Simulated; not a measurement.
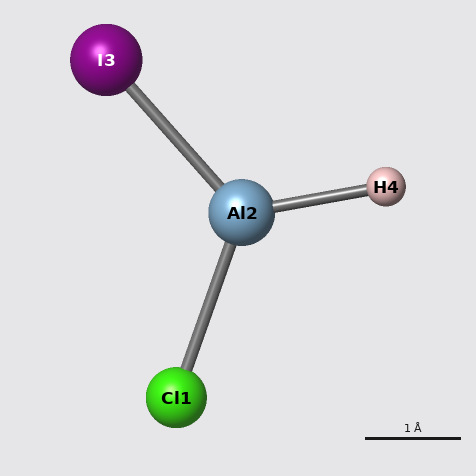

(Drawn from a calculation with the program.)

The view is orthographic, and the bar gives the scale. Geometry: moved along internal coordinates away from the minimum.

Reconstruct the coordinates (Å) as seen: x to the right, y up, z towards the viewer, origin at the mean of the atomic positions.

```xyz
4
AlClHI
Cl  -0.54  -1.94  -0.18
Al   0.15   0.02   0.02
I   -1.28   1.63  -0.09
H    1.68   0.29   0.25
```

The run behind this (4 atoms in its input) took 0.8 s of wall time on 2 threads (processor not recorded). The program was a development build.
